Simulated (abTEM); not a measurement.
# Atom columns of BP along [001]: a STEM simulation

BP, hexagonal, space group P6₃mc (No. 186); a = 3.207 Å and c = 5.300 Å. Multislice simulation (abTEM) with 300 keV electrons focused to a probe of 25 mrad half-angle, through 32 Å of crystal along [001], with the atoms at rest. The potential is that of free atoms plus the change by bonding from a density by PBE in GPAW (a 550 eV cutoff and 7 × 7 × 4 k-points). The annular bright-field detector collects from 12 to 25 mrad. Columns that are equal by symmetry are averaged. Symbols in the lower left quarter mark the atom columns.

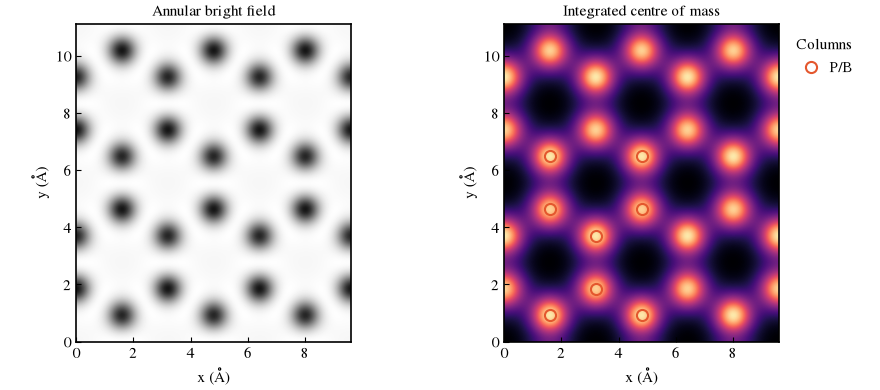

In the annular bright field atoms are dark: the P/B column lies about 17 % under the open gap. The integrated centre-of-mass signal is built from the deflection of the beam and is bright on the atoms.

BP normally takes another structure (F4̄3m).

Run time: 2.9 min on 1 thread of Arm Neoverse N1, shared host (abTEM, STEM image, BP).
